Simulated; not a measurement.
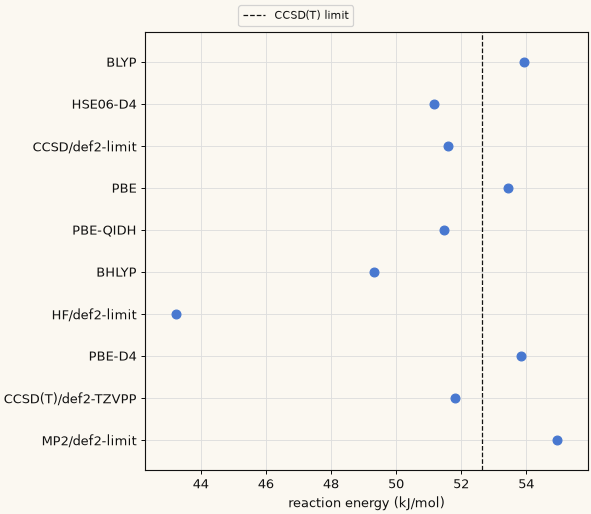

Electronic reaction energy of AlSbH₃F ([F][AlH][SbH2]) + CH₈BNSi (B[SiH2]CN) → AlBSbH₅ ([BH2][AlH][SbH2]) + CH₆FNSi (NC[SiH2]F) (SMILES in brackets) at several levels (functionals in def2-TZVPP unless a basis is named), isolated molecules at PBE0-D4 triple-zeta geometries, minima by their frequencies, no zero-point or thermal terms. The line is frozen-core CCSD(T) at the basis limit (MP2 extrapolated from triple and quadruple zeta, plus CCSD(T) less MP2 in a smaller set). PBE-QIDH holds a correlation term that converges slowly with the basis, so part of the distance to the limit is basis error. No dispersion term is added to BLYP, PBE, PBE-QIDH and BHLYP. The distance of CCSD(T)/def2-TZVPP to the limit includes basis error. Core potentials past Kr.

Q: What range do the values span, the line included?

A: From 43.2 kJ/mol (HF/def2-limit) to 55.0 kJ/mol (MP2/def2-limit).

Q: What do zero-point energy and temperature add?

A: Zero-point change 1.4 kJ/mol; at 298.15 K and 1 bar the CCSD(T) limit plus thermal terms gives an enthalpy of reaction of 53.5 and a free energy of 55.7 kJ/mol (harmonic PBE0-D4 modes, ideal gas).

Known limits of this run: outer-core shells are correlated without core-valence functions, which makes the correlated values less sure; spin-orbit coupling is left out, and with Sb it can shift these values; one conformer of each flexible molecule.
